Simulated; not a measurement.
# Si3Bi: a trial structure relaxed, part 3 of 3

Where does Si3Bi go from the start given, RuBr3 type (P6_3/mcm, No. 193)?

DFT PBE, scalar-relativistic, plane waves, PAW.

## (5) Relaxing cell and atoms

input.yaml reads:

```yaml
crystal:
  lattice:
    - [5.0393315297, 0.0, 0.0]
    - [-2.5196657648, 4.3641891228, 0.0]
    - [0.0, 0.0, 3.8859009782]
  atoms:
    - { symbol: Si, position: [0.5, 0.5, 0.5] }
    - { symbol: Si, position: [0.0, 0.5, 0.5] }
    - { symbol: Si, position: [0.5, 0.0, 0.5] }
    - { symbol: Bi, position: [0.0, 0.0, 0.0] }
basis:
  ecutwfc: 420
kpoints:
  mp_grid: { grid: [12, 12, 12] }
hamiltonian:
  xc: pbe
scf:
  occupations: { method: gaussian, width: 0.1 }
output:
  forces: true
  stress: true
  eigenvalues: true
relax:
  adjacent_minimum: "off"
  f_tol: 0.01
  max_steps: 80
  cell: { stress_tol: 0.05 }
```

Command:

```
$ dft run input.yaml --threads 1 --pin off --max-ram 2560MiB --backend cpu --events-out ev --progress --plain --runs-dir out
```

Log:

```text
Warning: RAYON_NUM_THREADS=1 ignored (pool sized by the plan → 1); use --threads N
Engine: dft, aarch64-unknown-linux-gnu
Pseudopotentials: kind: paw
Pseudopotential: Si, paw, valence charge 4, recommended cutoff 420 eV (normal), Si.paw
Pseudopotential: Bi, paw, valence charge 15, recommended cutoff 420 eV (normal), Bi.paw
Functional definition: PBE
  parameter kappa = 0.804
  parameter beta = 0.06672455060314922
  exchange = pbe_x(kappa = kappa, mu = beta*pi^2/3)
  correlation = pbe_c(beta = beta)
Crystal: 4 atoms, lattice volume = 85.461 Å³
Basis set: ecut = 420 eV, 1687 PW (Γ), exchange–correlation on 72×72×54 points (8 copies of the dense FFT grid, shifted against one another)
Bands: 18, of which v1, the nominal top of the filled ones, is band 14 counted from 1 (13 counted from 0)
Symmetry: 24 space group operations
Space group: P6/mmm (ITA 191), of the structure as read, at distance tolerance 4.4e-5 Å
k-points: 133 of 1728
Non-local potential: Si, projectors of the file, l = 0: 2, l = 1: 2, l = 2: 2
Non-local potential: Bi, projectors of the file, l = 0: 2, l = 1: 2, l = 2: 2, l = 3: 2
PAW form: soft (Blöchl's): semilocal exchange-correlation on the pseudo side does not see the compensation charge
PAW one-centre angular grid: Si, 110 points (default); XC on 64 Gauss nodes
PAW one-centre angular grid: Bi, 590 points (default); XC on 64 Gauss nodes
Initial density: superposition of atomic densities (neutral atoms: chi_scale 0, normalization atom), corrected by the library's trained network
Initial wavefunctions: pseudopotential atomic-orbital guess
Functional: x = pbe(κ = 0.804, μ = 0.2195149727645171), c = pbe(β = 0.06672455060314922)
SCF iter   1: F=—  HF=-14301.601682 eV  |F-HF|=—  |Δ(HF+E_count)|=         —  Δρ=2.35e-3  dr2=6.47e-3  ethr=1.77e-3  ⟨swp⟩=6.5  Hψ=13328  notcnv=0
preconditioner: auto → Kerker (q_TF=auto, 2.252 Å⁻¹)  [metal: Δε(μ)=0.006 eV  Ē_g=7.464 eV  σ=0.100 eV  W_gap=0.03  n_scr=20 (ndim 8)  ℏωp=16.6 eV  f_vac=0.000  D(μ)=2.03/eV (n_scr^D=8)]
SCF iter   2: F=—  HF=-14301.600717 eV  |F-HF|=—  |Δ(HF+E_count)|=   9.64e-4  Δρ=1.45e-3  dr2=2.42e-3  ethr=2.40e-5  ⟨swp⟩=2.3  Hψ=4836  notcnv=0
SCF iter   3: F=—  HF=-14301.600657 eV  |F-HF|=—  |Δ(HF+E_count)|=   6.02e-5  Δρ=3.93e-4  dr2=1.23e-4  ethr=8.97e-6  ⟨swp⟩=2.5  Hψ=3849  notcnv=0
SCF iter   4: F=—  HF=-14301.600623 eV  |F-HF|=—  |Δ(HF+E_count)|=   3.40e-5  Δρ=1.65e-4  dr2=1.37e-5  ethr=4.56e-7  ⟨swp⟩=2.3  Hψ=4210  notcnv=0
SCF iter   5: F=—  HF=-14301.600560 eV  |F-HF|=—  |Δ(HF+E_count)|=   6.30e-5  Δρ=5.14e-5  dr2=1.67e-6  ethr=5.08e-8  ⟨swp⟩=2.0  Hψ=4087  notcnv=0
SCF iter   6: F=—  HF=-14301.600559 eV  |F-HF|=—  |Δ(HF+E_count)|=   6.42e-7  Δρ=1.83e-5  dr2=2.20e-7  ethr=6.18e-9  ⟨swp⟩=2.1  Hψ=3319  notcnv=0
SCF iter   7: F=-14301.600559 eV  HF=-14301.600559 eV  |F-HF|=1.40e-8  |Δ(HF+E_count)|=   9.43e-8  Δρ=5.04e-6  dr2=1.65e-8  ethr=3.70e-10  ⟨swp⟩=6.8  Hψ=11179  notcnv=0
SCF 1 converged in 7 iterations: F = -14301.600559 eV  dr2 = 1.65e-8
relax step   1: F+E_penalty+E_count = -14301.60055925 eV  Δ(F+E_penalty+E_count) = +0.000e0 eV  max|allowed force component| = 1.808e-31 eV/Å  Δτ_max = 0.0000 Å  P = +0.021 GPa  Ω = 85.461 Å³  (7 SCF iters, dr2 threshold 1.00e-7 eV, accepted)
Crystal: 4 atoms, lattice volume = 86.780 Å³
Basis set: ecut = 420 eV, 1699 PW (Γ), exchange–correlation on 72×72×54 points (8 copies of the dense FFT grid, shifted against one another)
Initial density: handed on by an earlier stage of this run
Initial wavefunctions: those handed on with the density
iter 1 solved again at ethr=4.76e-7 eV; its pass at ethr=3.10e-3 eV (dr2=1.28e-4 eV) is discarded
SCF iter   1: F=—  HF=-14301.615252 eV  |F-HF|=—  |Δ(HF+E_count)|=         —  Δρ=4.24e-4  dr2=1.51e-4  ethr=4.76e-7  ⟨swp⟩=2.7  Hψ=19096  notcnv=0
preconditioner: auto → Kerker (q_TF=auto, 2.246 Å⁻¹)  [metal: Δε(μ)=0.011 eV  Ē_g=7.430 eV  σ=0.100 eV  W_gap=0.06  n_scr=20 (ndim 8)  ℏωp=16.4 eV  f_vac=0.000  D(μ)=2.18/eV (n_scr^D=8)]
SCF iter   2: F=—  HF=-14301.615202 eV  |F-HF|=—  |Δ(HF+E_count)|=   5.01e-5  Δρ=2.66e-4  dr2=6.08e-5  ethr=4.76e-7  ⟨swp⟩=1.0  Hψ=2394  notcnv=0
SCF iter   3: F=—  HF=-14301.615214 eV  |F-HF|=—  |Δ(HF+E_count)|=   1.22e-5  Δρ=3.53e-5  dr2=1.87e-6  ethr=2.25e-7  ⟨swp⟩=2.4  Hψ=3625  notcnv=0
SCF iter   4: F=-14301.615214 eV  HF=-14301.615214 eV  |F-HF|=3.33e-8  |Δ(HF+E_count)|=   1.37e-7  Δρ=1.20e-5  dr2=2.20e-7  ethr=1.48e-9  ⟨swp⟩=6.2  Hψ=12102  notcnv=0
SCF 2 converged in 4 iterations: F = -14301.615214 eV  dr2 = 2.20e-7
relax step   2: F+E_penalty+E_count = -14301.61521412 eV  Δ(F+E_penalty+E_count) = -1.465e-2 eV  max|allowed force component| = 4.766e-31 eV/Å  Δτ_max = 0.0000 Å  P = -0.469 GPa  Ω = 86.780 Å³  energy of the carried Pulay correction = -2.382e-4 eV  (4 SCF iters, dr2 threshold 4.00e-7 eV, accepted)
Crystal: 4 atoms, lattice volume = 85.861 Å³
Basis set: ecut = 420 eV, 1651 PW (Γ), exchange–correlation on 72×72×54 points (8 copies of the dense FFT grid, shifted against one another)
iter 1 solved again at ethr=7.54e-5 eV; its pass at ethr=3.10e-3 eV (dr2=2.04e-2 eV) is discarded
SCF iter   1: F=—  HF=-14301.601978 eV  |F-HF|=—  |Δ(HF+E_count)|=         —  Δρ=3.35e-3  dr2=2.12e-2  ethr=7.54e-5  ⟨swp⟩=1.1  Hψ=17183  notcnv=0
preconditioner: auto → Kerker (q_TF=auto, 2.250 Å⁻¹)  [metal: Δε(μ)=0.008 eV  Ē_g=7.577 eV  σ=0.100 eV  W_gap=0.05  n_scr=20 (ndim 8)  ℏωp=16.5 eV  f_vac=0.000  D(μ)=2.43/eV (n_scr^D=20)]
SCF iter   2: F=—  HF=-14301.597479 eV  |F-HF|=—  |Δ(HF+E_count)|=   4.50e-3  Δρ=1.97e-3  dr2=6.95e-3  ethr=7.54e-5  ⟨swp⟩=1.0  Hψ=2394  notcnv=0
SCF iter   3: F=—  HF=-14301.595482 eV  |F-HF|=—  |Δ(HF+E_count)|=   2.00e-3  Δρ=2.97e-4  dr2=1.44e-4  ethr=2.57e-5  ⟨swp⟩=2.0  Hψ=3297  notcnv=0
SCF iter   4: F=—  HF=-14301.595448 eV  |F-HF|=—  |Δ(HF+E_count)|=   3.41e-5  Δρ=1.14e-4  dr2=2.41e-5  ethr=5.33e-7  ⟨swp⟩=2.5  Hψ=3509  notcnv=0
SCF iter   5: F=—  HF=-14301.595451 eV  |F-HF|=—  |Δ(HF+E_count)|=   2.75e-6  Δρ=2.95e-5  dr2=1.21e-6  ethr=8.91e-8  ⟨swp⟩=2.3  Hψ=3973  notcnv=0
SCF iter   6: F=-14301.595451 eV  HF=-14301.595451 eV  |F-HF|=6.67e-8  |Δ(HF+E_count)|=   5.82e-7  Δρ=8.22e-6  dr2=7.20e-8  ethr=1.48e-9  ⟨swp⟩=6.6  Hψ=11767  notcnv=0
SCF 3 converged in 6 iterations: F = -14301.595451 eV  dr2 = 7.20e-8
relax step   3: F+E_penalty+E_count = -14301.59545142 eV  Δ(F+E_penalty+E_count) = +1.976e-2 eV  max|allowed force component| = 2.630e-31 eV/Å  Δτ_max = 0.0000 Å  P = +1.874 GPa  Ω = 85.861 Å³  energy of the carried Pulay correction = -1.136e-4 eV  (6 SCF iters, dr2 threshold 4.00e-7 eV, rejected (line search))
Crystal: 4 atoms, lattice volume = 87.147 Å³
Basis set: ecut = 420 eV, 1675 PW (Γ), exchange–correlation on 72×72×54 points (8 copies of the dense FFT grid, shifted against one another)
iter 1 solved again at ethr=3.98e-5 eV; its pass at ethr=3.10e-3 eV (dr2=1.08e-2 eV) is discarded
SCF iter   1: F=—  HF=-14301.627518 eV  |F-HF|=—  |Δ(HF+E_count)|=         —  Δρ=2.42e-3  dr2=1.13e-2  ethr=3.98e-5  ⟨swp⟩=2.0  Hψ=16372  notcnv=0
preconditioner: auto → Kerker (q_TF=auto, 2.244 Å⁻¹)  [metal: Δε(μ)=0.006 eV  Ē_g=7.441 eV  σ=0.100 eV  W_gap=0.04  n_scr=20 (ndim 8)  ℏωp=16.4 eV  f_vac=0.000  D(μ)=2.12/eV (n_scr^D=8)]
SCF iter   2: F=—  HF=-14301.625058 eV  |F-HF|=—  |Δ(HF+E_count)|=   2.46e-3  Δρ=1.43e-3  dr2=3.78e-3  ethr=3.98e-5  ⟨swp⟩=1.0  Hψ=2394  notcnv=0
SCF iter   3: F=—  HF=-14301.623916 eV  |F-HF|=—  |Δ(HF+E_count)|=   1.14e-3  Δρ=2.07e-4  dr2=6.91e-5  ethr=1.40e-5  ⟨swp⟩=2.0  Hψ=3307  notcnv=0
SCF iter   4: F=—  HF=-14301.623862 eV  |F-HF|=—  |Δ(HF+E_count)|=   5.34e-5  Δρ=8.01e-5  dr2=1.18e-5  ethr=2.56e-7  ⟨swp⟩=2.6  Hψ=3606  notcnv=0
SCF iter   5: F=—  HF=-14301.623872 eV  |F-HF|=—  |Δ(HF+E_count)|=   9.52e-6  Δρ=2.18e-5  dr2=6.81e-7  ethr=4.36e-8  ⟨swp⟩=2.4  Hψ=4081  notcnv=0
SCF iter   6: F=—  HF=-14301.623861 eV  |F-HF|=—  |Δ(HF+E_count)|=   1.10e-5  Δρ=5.60e-6  dr2=3.49e-8  ethr=2.52e-9  ⟨swp⟩=2.0  Hψ=3501  notcnv=0
SCF iter   7: F=—  HF=-14301.623861 eV  |F-HF|=—  |Δ(HF+E_count)|=   3.32e-8  Δρ=1.24e-6  dr2=1.37e-9  ethr=1.29e-10  ⟨swp⟩=2.0  Hψ=3518  notcnv=0
SCF iter   8: F=—  HF=-14301.623861 eV  |F-HF|=—  |Δ(HF+E_count)|=   1.30e-9  Δρ=2.30e-7  dr2=4.20e-11  ethr=5.06e-12  ⟨swp⟩=2.3  Hψ=3725  notcnv=0
SCF iter   9: F=-14301.623861 eV  HF=-14301.623861 eV  |F-HF|=3.64e-12  |Δ(HF+E_count)|=  3.27e-11  Δρ=3.60e-8  dr2=8.06e-13  ethr=1.00e-12  ⟨swp⟩=4.5  Hψ=8557  notcnv=0
the search or the solves at the SCF's close seem to have found levels that the self-consistency loop had missed (the run counts 1). By its estimate they hold under 1e-12 electrons; where the run keeps them, the occupations were computed again with them
SCF 4 converged in 9 iterations: F = -14301.623861 eV  dr2 = 8.06e-13
relax step   4: F+E_penalty+E_count = -14301.62386072 eV  Δ(F+E_penalty+E_count) = -8.647e-3 eV  max|allowed force component| = 1.395e-30 eV/Å  Δτ_max = 0.0000 Å  P = -0.149 GPa  Ω = 87.147 Å³  energy of the carried Pulay correction = -3.140e-4 eV  (9 SCF iters, accepted)
Crystal: 4 atoms, lattice volume = 87.015 Å³
iter 1 solved again at ethr=1.62e-7 eV; its pass at ethr=3.10e-3 eV (dr2=4.38e-5 eV) is discarded
SCF iter   1: F=—  HF=-14301.624074 eV  |F-HF|=—  |Δ(HF+E_count)|=         —  Δρ=1.51e-4  dr2=5.24e-5  ethr=1.62e-7  ⟨swp⟩=2.3  Hψ=15367  notcnv=0
preconditioner: auto → Kerker (q_TF=auto, 2.245 Å⁻¹)  [metal: Δε(μ)=0.009 eV  Ē_g=7.459 eV  σ=0.100 eV  W_gap=0.05  n_scr=20 (ndim 8)  ℏωp=16.4 eV  f_vac=0.000  D(μ)=2.10/eV (n_scr^D=8)]
SCF iter   2: F=—  HF=-14301.624009 eV  |F-HF|=—  |Δ(HF+E_count)|=   6.55e-5  Δρ=8.58e-5  dr2=1.57e-5  ethr=1.62e-7  ⟨swp⟩=1.1  Hψ=2407  notcnv=0
SCF iter   3: F=—  HF=-14301.624004 eV  |F-HF|=—  |Δ(HF+E_count)|=   4.94e-6  Δρ=1.79e-5  dr2=5.23e-7  ethr=5.83e-8  ⟨swp⟩=2.2  Hψ=3224  notcnv=0
SCF iter   4: F=-14301.624004 eV  HF=-14301.624004 eV  |F-HF|=9.74e-9  |Δ(HF+E_count)|=   7.55e-8  Δρ=6.63e-6  dr2=7.98e-8  ethr=3.72e-10  ⟨swp⟩=6.0  Hψ=11924  notcnv=0
SCF 5 converged in 4 iterations: F = -14301.624004 eV  dr2 = 7.98e-8
relax step   5: F+E_penalty+E_count = -14301.62400379 eV  Δ(F+E_penalty+E_count) = -1.431e-4 eV  max|allowed force component| = 4.207e-30 eV/Å  Δτ_max = 0.0000 Å  P = -0.010 GPa  Ω = 87.015 Å³  energy of the carried Pulay correction = -2.923e-4 eV  (4 SCF iters, dr2 threshold 1.00e-7 eV, accepted)
Basis set: ecut = 420 eV, 1675 PW (Γ), exchange–correlation on 72×72×60 points (8 copies of the dense FFT grid, shifted against one another)
Initial wavefunctions: pseudopotential atomic-orbital guess (no wavefunctions were taken with the density)
iter 1 solved again at ethr=2.49e-7 eV; its pass at ethr=3.10e-3 eV (dr2=6.71e-5 eV) is discarded
SCF iter   1: F=—  HF=-14301.624045 eV  |F-HF|=—  |Δ(HF+E_count)|=         —  Δρ=2.41e-4  dr2=1.32e-6  ethr=2.49e-7  ⟨swp⟩=3.6  Hψ=20874  notcnv=0
preconditioner: auto → Kerker (q_TF=auto, 2.245 Å⁻¹)  [metal: Δε(μ)=0.010 eV  Ē_g=7.459 eV  σ=0.100 eV  W_gap=0.06  n_scr=20 (ndim 8)  ℏωp=16.4 eV  f_vac=0.000  D(μ)=2.11/eV (n_scr^D=8)]
SCF iter   2: F=—  HF=-14301.624361 eV  |F-HF|=—  |Δ(HF+E_count)|=   3.16e-4  Δρ=1.22e-4  dr2=3.62e-7  ethr=4.91e-9  ⟨swp⟩=2.1  Hψ=3547  notcnv=0
SCF iter   3: F=—  HF=-14301.624463 eV  |F-HF|=—  |Δ(HF+E_count)|=   1.02e-4  Δρ=2.07e-6  dr2=7.67e-9  ethr=1.34e-9  ⟨swp⟩=2.0  Hψ=3480  notcnv=0
SCF iter   4: F=—  HF=-14301.624463 eV  |F-HF|=—  |Δ(HF+E_count)|=   1.29e-9  Δρ=1.04e-6  dr2=1.89e-9  ethr=2.84e-11  ⟨swp⟩=2.5  Hψ=4029  notcnv=0
SCF iter   5: F=-14301.624463 eV  HF=-14301.624463 eV  |F-HF|=7.28e-12  |Δ(HF+E_count)|=   1.75e-9  Δρ=1.73e-7  dr2=3.88e-11  ethr=1.00e-12  ⟨swp⟩=4.1  Hψ=11207  notcnv=0
SCF 6 converged in 5 iterations: F = -14301.624463 eV  dr2 = 3.88e-11
relax step   6: F+E_penalty+E_count = -14301.62446338 eV  Δ(F+E_penalty+E_count) = -4.596e-4 eV  max|allowed force component| = 1.841e-30 eV/Å  Δτ_max = 0.0000 Å  P = -0.005 GPa  Ω = 87.015 Å³  stress off target by 1.26e-2 GPa  SCF on the basis re-selected at this cell (its energy is not comparable with the rows above)  (5 SCF iters)
basis re-selected at this cell: Δ(F+E_penalty+E_count) = -4.596e-4 eV, ΔP = +0.005 GPa vs the last step (what re-selecting the basis moved, of the pressure what is left beyond the Pulay correction that the steps carried, after the strain that the cell walked since its last selection, with what the two solves' SCF thresholds leave and, on support functions, any second-order correction that the steps lacked; it is no measure of the basis error at this ecutwfc). The dense FFT grid was sized anew with the basis: this SCF ran on 36×36×30 points, the steps before it on 36×36×27, so part of this shift can come from that change (see relax.cell in the input reference). This SCF's stress stands 1.26e-2 GPa from its target on what of the cell is left free (relax.cell.stress_tol is 5.00e-2 GPa) and its largest allowed force component is 1.84e-30 eV/Å (relax.f_tol is 1.00e-2 eV/Å): within both
SCF converged after 5 iterations
Free energy (F): -14301.624463 eV
Harris-Foulkes:  -14301.624463 eV  (|F-HF|=7.28e-12)
Internal energy: -14301.613936 eV  (E = F + TS)
E sigma→0 (E₀):  -14301.619200 eV
Entropy (-TS):   -0.010527 eV (-2.632 meV/atom)
Fermi energy:    8.895744 eV
--- Per-component energies (eV) ---
  E_band       = -81.719108
  E_kinetic    = 420.015642
  E_local      = -1750.146862  (includes V_loc(G=0)·N_el)
  E_nonlocal   = 638.186192
  E_hartree    = 593.224256
  E_xc         = -316.778300
  E_vxc        = -284.189175  (∫ρ·V_xc dr)
  E_paw        = -12199.787229  (= ΣΔE_a)
  E_vpaw       = -292.032877  (= ΣTr[D̂ρ^β])
  E_aug_tail   = -0.000402  (compensation charges beyond the density's cutoff)
  E_ewald      = -1686.327234
  E_smearing   = -0.010527  (= −TS)
  E_closure    = 0.000000  (closes the sum)
  Σ components = -14301.624463   (vs F -14301.624463, Δ=0.00e0)
--- Forces (eV/Å), atoms counted from 1 ---
  atom   1  Si     0.00000000     0.00000000     0.00000000
  atom   2  Si    -0.00000000     0.00000000     0.00000000
  atom   3  Si    -0.00000000     0.00000000     0.00000000
  atom   4  Bi    -0.00000000     0.00000000     0.00000000
  max |Σ_I F_I| component: 1.18e-30 eV/Å
--- Stress (GPa, compression-positive) ---
       -0.012624      -0.000000       0.000000
       -0.000000      -0.012624      -0.000000
        0.000000      -0.000000       0.008855
  P = ⅓ Tr σ = -0.0055 GPa (-0.055 kbar)
--- Band table (eV; the first three rows and the last of 133) ---
  k-point 0: bands = ["-14.1579", "-14.1358", "-14.1358", "-14.1258", "-14.1258", "-4.3020", "0.4394", "3.3441", "4.4618", "4.4618", "4.5292", "4.5292", "5.7056", "10.5899", "12.1899", "12.1899", "12.2901", "12.2901"]
  k-point 1: bands = ["-14.1557", "-14.1367", "-14.1367", "-14.1257", "-14.1257", "-4.2461", "0.3227", "3.3604", "4.4897", "4.4897", "4.5921", "4.5921", "5.6598", "10.8598", "11.8285", "11.8285", "11.9670", "11.9670"]
  k-point 2: bands = ["-14.1496", "-14.1389", "-14.1389", "-14.1254", "-14.1254", "-4.0791", "-0.0125", "3.4057", "4.5688", "4.5688", "4.7784", "4.7784", "5.6070", "10.6529", "10.8994", "10.8994", "11.4448", "11.4448"]
  k-point 132: bands = ["-14.1508", "-14.1508", "-14.1228", "-14.1220", "-14.1220", "-1.8046", "-0.3951", "-0.3951", "1.4956", "4.5941", "4.5941", "7.5787", "7.5787", "8.6758", "10.6876", "11.9122", "11.9122", "13.4763"]
--- Relaxed structure (5 steps of the walk, 4 accepted, 1 SCFs on fresh bases) ---
  F+E_penalty+E_count = -14301.62446338 eV   max|allowed force component| = 1.841e-30 eV/Å   (the final SCF, on the basis selected at the relaxed cell)
  cell:  # Å, volume = 87.0150 Å³
    - [4.9713938260228, -2.8478421582560604e-11, 0.0]
    - [-2.4856969129867372, 4.3053533455671005, 0.0]
    - [0.0, 0.0, 4.065435680014364]
  atoms:
    - { symbol: Si, position: [0.5, 0.5, 0.5] }
    - { symbol: Si, position: [2.7755575615628914e-17, 0.5, 0.5] }
    - { symbol: Si, position: [0.4999999999999999, 0.0, 0.5] }
    - { symbol: Bi, position: [-2.1665948659682478e-37, -6.20582405591267e-36, 0.0] }
```

Wall time 63 s (1 thread of Arm Neoverse V2, shared host); peak memory 0.48 GiB.

Relaxation path:

```
step  energy from step 1 (eV/cell)  largest force component (eV/Å)  pressure (GPa)  volume (Å³)
   1                        0.0000                          0.0000            0.02        85.46
   2                       -0.0147                          0.0000           -0.47        86.78
   3                        0.0051                          0.0000            1.87        85.86
   4                       -0.0233                          0.0000           -0.15        87.15
   5                       -0.0234                          0.0000           -0.01        87.01
   6                       -0.0239                          0.0000           -0.01        87.01
```

Step 1 is the start. Step 6 repeats the geometry before it on a plane-wave basis chosen anew for that cell, so its energy need not be comparable with the rows above. Step 3 was tried and not accepted.

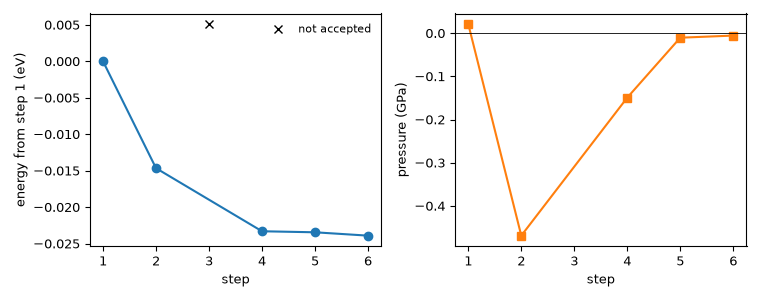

Energy and pressure along the relaxation.

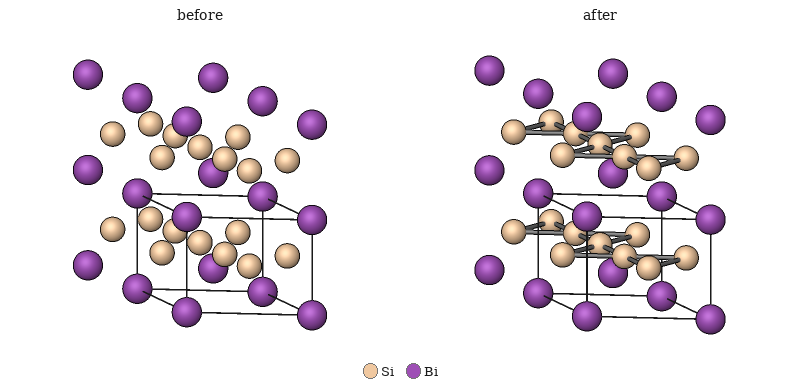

The structure before (left) and after (right) the relaxation, drawn at the same scale.

|  | before | after | change |
| --- | --- | --- | --- |
| a (Å) | 5.039 | 4.971 | -1.3 % |
| b (Å) | 5.039 | 4.971 | -1.3 % |
| c (Å) | 3.886 | 4.065 | +4.6 % |
| volume (Å³/atom) | 21.37 | 21.75 | +1.8 % |
| shortest distance (Å) | 2.520 | 2.486 | -1.3 % |
| space group (0.01 Å) | P6/mmm | P6/mmm | same |

The run keeps the 24 symmetry operations of the start, so it could not have lowered the symmetry.

## (6) Changed: occupations.method tetrahedron_uncorrected, lower_state_search standard, width left out

Edit input.yaml of step 5 so:

```diff
@@ -17,7 +17,8 @@
 scf:
-  occupations: { method: gaussian, width: 0.1 }
+  occupations: { method: tetrahedron_uncorrected }
+  lower_state_search: standard
 output:
   forces: true
+  eigenvalues: true
   stress: true
-  eigenvalues: true
 relax:
```

Command:

```
$ dft run input.yaml --threads 1 --pin off --max-ram 2560MiB --backend cpu --events-out ev --progress --plain --runs-dir out
```

Log, shortened:

```text
Warning: relax: with tetrahedron occupations the Hellmann–Feynman forces and the energy need not agree along the walk (scf.occupations.method in the input reference, under Limitations); prefer a smearing scheme for the relaxation and re-run the relaxed geometry with tetrahedron [...]
Warning: RAYON_NUM_THREADS=1 ignored (pool sized by the plan → 1); use --threads N
[...]
[... 4 set-up lines as earlier in the session ...]
[...]
--- Relaxed structure (6 steps of the walk, 5 accepted, 2 SCFs on fresh bases) ---
  F+E_penalty+E_count = -14301.54156696 eV   max|allowed force component| = 2.876e-31 eV/Å   (the final SCF, on the basis selected at the relaxed cell)
  cell:  # Å, volume = 87.3459 Å³
    - [4.965334689720095, -2.84437121763607e-11, 0.0]
    - [-2.4826673448354146, 4.300105979603947, 0.0]
    - [0.0, 0.0, 4.090863286704639]
  atoms:
    - { symbol: Si, position: [0.5, 0.5, 0.49999999999999994] }
    - { symbol: Si, position: [-2.7755575615628914e-17, 0.5, 0.49999999999999994] }
    - { symbol: Si, position: [0.5, 4.0389678347315804e-28, 0.49999999999999994] }
    - { symbol: Bi, position: [1.1341198697797735e-36, 9.121986748926024e-37, 0.0] }
```

Run time: 70 s. Hardware: 1 thread of Arm Neoverse V2, shared host; peak memory 0.47 GiB.

| run | ending | energy change | pressure (GPa) | gap (eV) | force (eV/Å) | cycles | time |
| --- | --- | --- | --- | --- | --- | --- | --- |
| step 5 | converged | 0 | 0.0 | 0.00 | 0.00 | - | 63 s |
| variant | converged | +19.4 meV/atom (σ→0) | 0.0 | 0.00 | 0.00 | 44 | 70 s |

Changing the smearing and search for lower states moves the energy by +19.4 meV/atom (σ→0 values), and the final volume goes from 87.01 to 87.35 Å³.

## (7) Results

The summary covers parts 1 to 3. Changes of volume or cell count from the first structure of part 1.

Formation energies count from the elements, computed with the same settings in runs not shown here.

```
                          quantity                                                                       value
                              cell  a = 4.971 Å, b = 4.971 Å, c = 4.065 Å, α = 90.00°, β = 90.00°, γ = 120.00°
                       space group                                                            P6/mmm (No. 191)
                            volume                                                               21.75 Å³/atom
                   gap on the mesh                                                                none (metal)
formation energy from the elements                                                              +0.590 eV/atom
```

**Reading.** The structure ended in another space group than at the start: P6_3/mcm to P6/mmm. The formation energy of +0.59 eV/atom is positive, so the elements lie lower than this structure; another structure of the compound can lie lower. The runs treat Bi without spin-orbit coupling.
